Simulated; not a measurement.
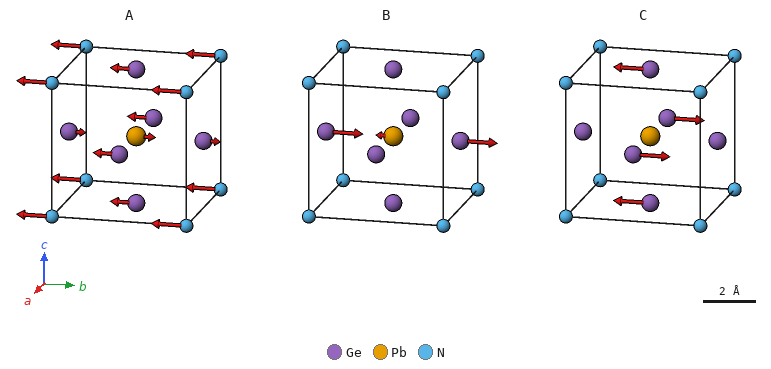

Three optical modes of crystalline Ge3PbN (a generated structure) at the zone centre, in no order (one member of each degenerate set). The red arrows are the displacements of the atoms (eigenvector over the root of the mass), of arbitrary overall length and sign. Style: balls-only. Shown: the cell of the calculation, slightly off an axis.

These are results of an electronic-structure code, DFT PBE, scalar-relativistic, plane waves, PAW, not measurements. Settings: plane-wave cutoff 420 eV; k-point mesh 8 × 8 × 8; occupations fermi dirac; smearing width 0.15 eV; no spin polarisation.

The frequencies depend somewhat on the k-mesh and the smearing.

Question: Rank the modes by frequency, softest first.

Answer: C (98i cm⁻¹), A (85i cm⁻¹), B (224 cm⁻¹). C, T₂u: The Pb and N atoms stay at rest; all motion is along b; atoms of one kind move against one another, with no net shift of their sublattice. A, T₁u: All motion is along b; the kinetic energy is shared as Ge 60 %, Pb 28 %, N 12 %. B, T₁u: The N atoms hardly move; all motion is along b; the kinetic energy is shared as Ge 76 %, Pb 24 %. Not drawn: 1 imaginary level (209i cm⁻¹), so the structure is unstable. The crystal is metallic in this run.

The PBE phonon run behind this needed 4.3 min of wall time on one thread (processor not recorded). The program was a development build.
